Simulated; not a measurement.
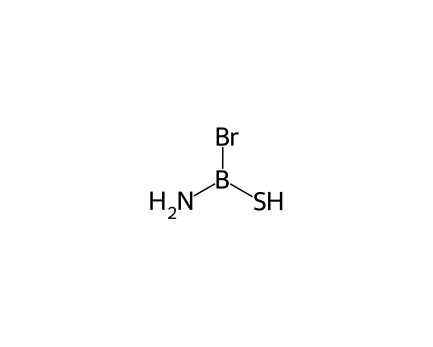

Source: calculation with the program.

2D structure.

**Transcribe the drawing into SMILES.**

NB(S)Br

**What is the molecular formula?**

BBrH3NS.

**An optimisation with PBE0-D4/def2-TZVP gave a structure of which point group?**

Cs.

Cost: the PBE0-D4/def2-TZVP relaxation behind this (7 atoms in its input) took 7.5 s of wall time on 4 threads (processor not recorded). The program was a development build.
